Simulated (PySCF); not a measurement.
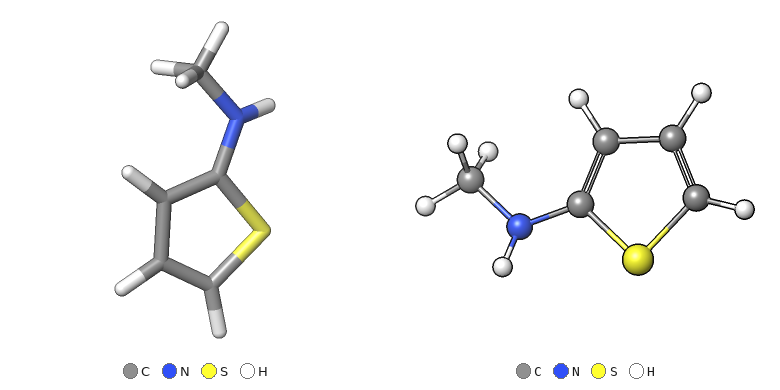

Two views of one molecule.

The geometry was computed by an optimisation with PBE0-D3(BJ)/def2-SVP. No frequency run is at hand to confirm it as a minimum.

**Which formula does it have?**

C₅H₇NS, 14 atoms: 5 carbon, 7 hydrogen, 1 nitrogen and 1 sulfur.

**What is the point group of this geometry?**

C1.

More results for the same structure follow; atom numbers are the same in all pictures, views and colours differ.

## NMR shielding

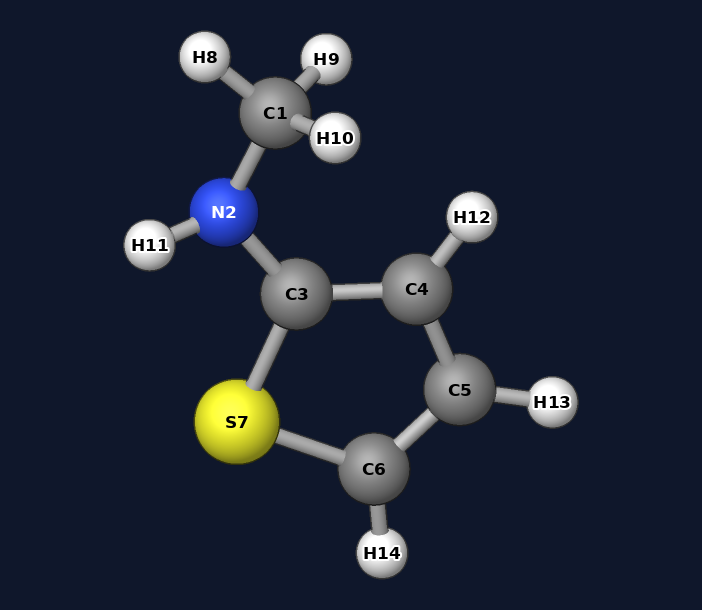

No frequency run is at hand to confirm it as a minimum. Level of theory: GIAO PBE0/pcSseg-1 NMR shielding, non-relativistic, IEF-PCM chloroform (PySCF 2.14.0). Principal shieldings σ11 ≤ σ22 ≤ σ33, span Ω = σ33 − σ11, skew κ = 3(σiso − σ22)/Ω.

**Which C atom has the most anisotropic shielding?**

C5, with a span of 180 ppm.

Give the shielding tensors of the C atoms.

```csv
atom,σ11,σ22,σ33,σiso,Ω,κ
C1,127.3,144.6,183.7,151.9,56.4,0.39
C3,−44.7,6.0,102.3,21.2,147.0,0.31
C4,23.7,68.8,155.6,82.7,131.9,0.32
C5,−32.2,42.3,147.7,52.6,180.0,0.17
C6,−18.2,92.1,138.6,70.8,156.8,−0.41
```

Shieldings and span in ppm.

## Levels of theory compared

No frequency run is at hand to confirm it as a minimum. Program: PySCF 2.14.0.

Tabulate dipole (D), HOMO energy (eV), HOMO–LUMO gap (eV) at these levels: BHandHLYP/aug-pcX-1 (pcseg-1 on H) (def2-SVPD on S); PBE0/pcSseg-1 in benzene (IEF-PCM); PBE0/pcSseg-1 in chloroform (IEF-PCM); ωB97X-D/def2-SVPD; ωB97X-D/def2-SVPD in benzene (IEF-PCM); ωB97X-D/def2-SVPD in chloroform (IEF-PCM).

```
                                              level  dipole (D)  HOMO energy (eV)  HOMO–LUMO gap (eV)
BHandHLYP/aug-pcX-1 (pcseg-1 on H) (def2-SVPD on S)        1.76             −6.43                6.89
                 PBE0/pcSseg-1 in benzene (IEF-PCM)        2.20             −5.51                5.64
              PBE0/pcSseg-1 in chloroform (IEF-PCM)        2.35             −5.54                5.62
                                  ωB97X-D/def2-SVPD        1.81             −7.30                9.00
             ωB97X-D/def2-SVPD in benzene (IEF-PCM)        2.08             −7.30                8.99
          ωB97X-D/def2-SVPD in chloroform (IEF-PCM)        2.24             −7.32                8.97
```

## Polarisability

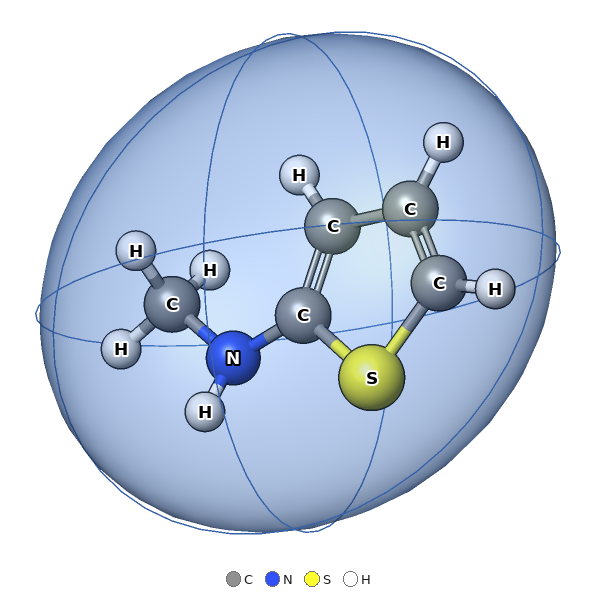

The ellipsoid shows the static dipole polarisability: its half-axes are proportional to the principal values. No frequency run is at hand to confirm it as a minimum. Computed with ωB97X-D/def2-SVPD in benzene (IEF-PCM) (PySCF 2.14.0).

**Give the principal values, the mean and the anisotropy.**

Principal values 66.4, 107.4, 126.5 bohr³; mean 100.1 bohr³ (14.84 Å³); anisotropy 53.2 bohr³, so the longest axis is 1.90 times the shortest.

Run times: 7 timed runs behind this (inputs of 14 atoms) needed 41 s to 2 min of wall time each (median 71 s), on one thread (processor not recorded). Among them: PBE0/pcSseg-1 NMR shielding (2 runs), 41 to 43 s each; TDDFT wB97X-D/def2-SVPD (3 runs), 71 to 80 s each; PBE0-D3(BJ)/def2-SVP geometry optimisation, 2 min. The times give a sense of scale, and aren't a controlled comparison.
